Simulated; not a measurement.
# Bands of 1T-SbSI monolayer along high-symmetry lines

1T-SbSI monolayer, a = 4.025 Å in the plane. These bands were calculated with the PBE functional (a plane-wave cutoff of 420 eV and 12 × 12 × 1 k-points). Zero is the top of the valence band.

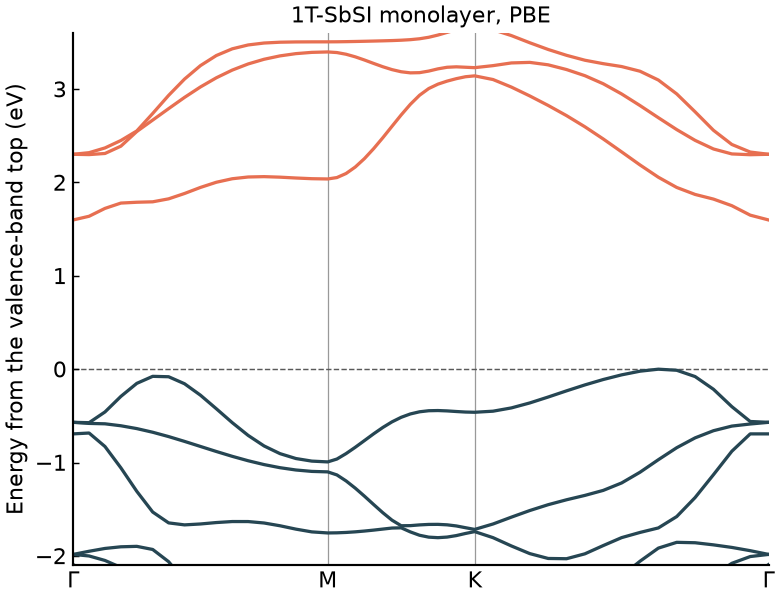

Along this path the valence-band top lies between Γ and K (about 37 % of the way from Γ) and the conduction-band bottom at Γ. That makes an indirect gap of 1.60 eV. Vertical transitions start at 1.87 eV, between Γ and M (about 31 % of the way from Γ). PBE as a rule gives too small a gap, so the measured one is probably larger. Spin–orbit coupling is left out.

| point | highest filled (eV) | lowest empty (eV) | difference (eV) |
| --- | --- | --- | --- |
| Γ | −0.57 | 1.60 | 2.17 |
| M | −0.99 | 2.04 | 3.03 |
| K | −0.46 | 3.14 | 3.60 |

The run (SCF, bands and DOS, PBE-D3(BJ), SbSI, 3 atoms, k-mesh 12×12×1, cutoff 420 eV) took 13 s on 4 threads of Arm Neoverse V1, shared host.
